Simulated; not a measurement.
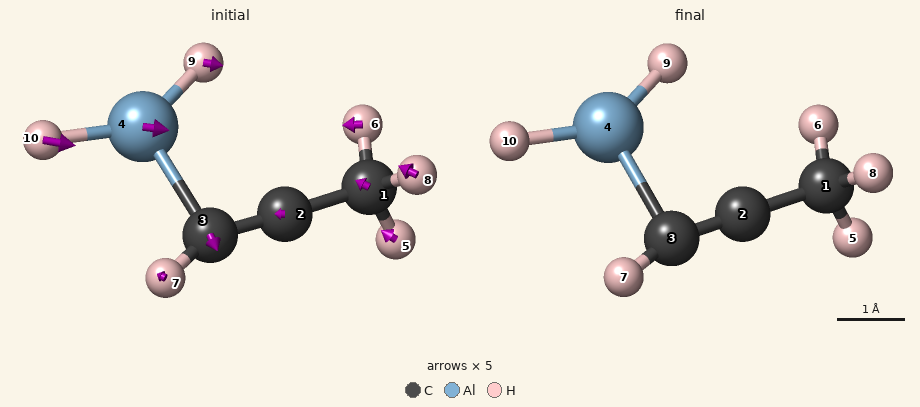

The structure of C$_{3}$H$_{6}$Al (charge +1) before (left) and after (right) a relaxation, at one scale. The purple arrows give the displacements, magnified 5 times.

Style: ball-and-stick. Shown at a tilt.



Computed with an electronic-structure code, RKS PBE0-D4/def2-TZVP.

The input:
```yaml
crystal:
  periodic: [false, false, false]
  atoms:
    - {symbol: C, position_ang: [-1.110483, 0.012448, -1.647873]}
    - {symbol: C, position_ang: [-0.016873, -0.402707, -0.812204]}
    - {symbol: C, position_ang: [0.920525, -0.730903, -0.054511]}
    - {symbol: Al, position_ang: [0.459044, 0.732329, 1.425153]}
    - {symbol: H, position_ang: [-1.836654, -0.819342, -1.770355]}
    - {symbol: H, position_ang: [-1.646160, 0.878754, -1.201233]}
    - {symbol: H, position_ang: [1.790193, -1.342876, 0.212399]}
    - {symbol: H, position_ang: [-0.726314, 0.326416, -2.642751]}
    - {symbol: H, position_ang: [-0.781151, 1.646966, 1.101310]}
    - {symbol: H, position_ang: [1.557653, 0.497173, 2.532036]}
basis:
  gaussian: {orbitals: def2-TZVP}
total_charge: 1
hamiltonian: {xc: pbe0, dispersion: d4}
relax: {f_tol: 0.005, max_steps: 200}
```

Launched with:
```bash
dft run in.yaml --threads 2 --pin off --events-out ev --progress --plain --max-ram 4352MiB
```

Describe what moved and what it gained.

After 8 geometry steps the energy has fallen by 5.85 kJ/mol. Largest force component: 1.3 eV/Å at the start, 0.0028 eV/Å at the end. The atom that moves furthest after the best rigid fit is H10 (0.10 Å). Largest moves by element: H 0.10 Å, Al 0.08 Å, C 0.06 Å. Some distances before and after: C2–C3 1.249 → 1.223 Å, C3–H7 1.096 → 1.076 Å, C1–H5 1.111 → 1.093 Å, Al4–H10 1.577 → 1.560 Å. Bond angles that change, for instance: C2–C3–H7 152.8° → 160.5°, C2–C3–Al4 94.5° → 89.2°, C3–Al4–H9 115.2° → 117.8°.

Timing: the PBE0-D4/def2-TZVP run behind this (10 atoms in its input) took 29 s of wall time on 2 threads of Intel Xeon at 2.3 GHz. The host was shared with other jobs. The program was a development build.
